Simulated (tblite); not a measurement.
# C$_{4}$H$_{5}$BrO$_{2}$Si: frequency calculation

- system: C$_{4}$H$_{5}$BrO$_{2}$Si
- method: GFN2-xTB harmonic vibrations, gas phase (tblite 0.8.0)

It belongs to a series of runs on one base structure; here: H on C replaced by OSiH3.

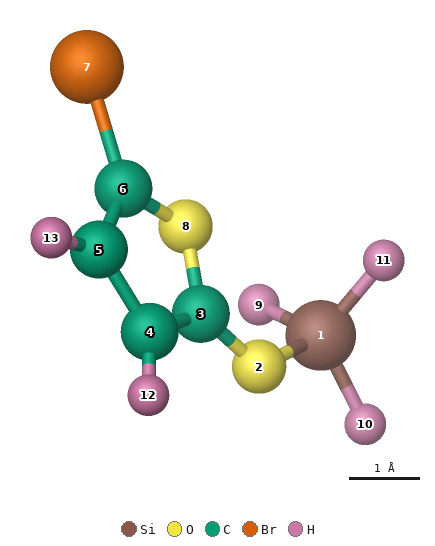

*The input geometry (ball-and-stick view, seen at a tilt; atoms are numbered from 1 in the order of the input).*

## Input
```
{"job": {"kind": "ir", "xc": "GFN2-xTB", "basis": "xTB"}, "charge": 0, "multiplicity": 1}
Si     2.503321     0.476618    -0.028256
O      1.327287    -0.679251    -0.136870
C      0.029519    -0.478788    -0.063532
C     -1.009165    -1.360986    -0.093096
C     -2.191358    -0.581739     0.020173
C     -1.771942     0.705429     0.108585
Br    -2.713023     2.303342     0.276425
O     -0.421025     0.790401     0.060994
H      2.309403     1.475936    -1.076218
H      3.643358    -0.401182    -0.226155
H      2.432772     1.105150     1.289099
H     -0.940718    -2.423667    -0.183034
H     -3.202817    -0.930776     0.034158
```

The first line tells a small driver script what to run in tblite; the rest is the geometry in Å.

Command:
```bash
OMP_NUM_THREADS=1 python <driver script> task.json out
```

## What the program printed
```
mode    cm-1     km/mol
  1      67.4      2.05
  2      75.2      1.67
  3     120.7      0.25
  4     172.7      1.27
  5     207.9      1.90
  6     324.5      0.13
  7     331.6      7.42
  8     413.8      3.37
  9     555.7      0.89
 10     565.0     30.54
 11     603.4     49.43
 12     636.4     36.95
 13     688.5     74.10
 14     736.3    196.68
 15     789.6    246.87
 16     791.4     22.32
 17     811.2    414.48
 18     820.7      3.91
 19     829.7     27.77
 20     895.0     10.15
 21    1006.6     56.17
 22    1033.1     47.80
 23    1120.8     63.21
 24    1178.3      5.16
 25    1254.2    171.43
 26    1346.4     20.85
 27    1523.6    106.58
 28    1612.3    315.56
 29    2269.8    339.25
 30    2291.0    123.58
 31    2365.6    256.50
 32    3193.8      8.50
 33    3209.4      2.01
```

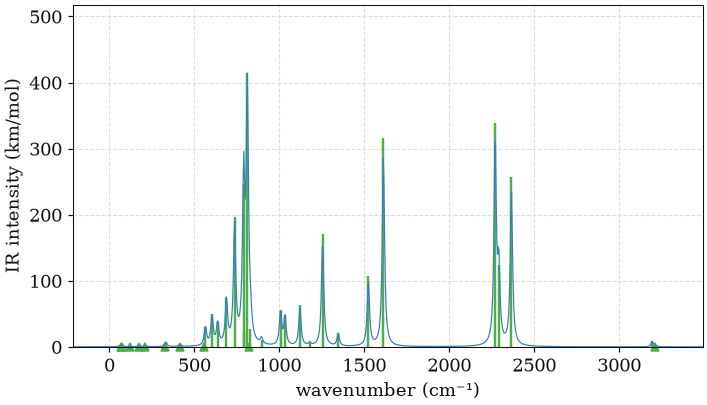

*Harmonic infrared spectrum, unscaled: sticks (degenerate modes added up, dark ones marked on the axis) with a Lorentzian envelope of 16 cm⁻¹ full width, scaled to the tallest stick.*

33 modes from 67 to 3209 cm⁻¹, none imaginary. The strongest line is at 811 cm⁻¹ (414 km/mol).

## Results in brief

| quantity | value |
| --- | --- |
| outcome | converged |
| total energy | −683.3392 eV |
| zero-point energy | 48.3790 kcal/mol |
| hardware | 1 CPU thread, shared host |
| wall time | 0.74 s |
| peak memory | 0.18 GiB |

Hardware used: one thread of Arm Neoverse N1. The machine was shared with other jobs.
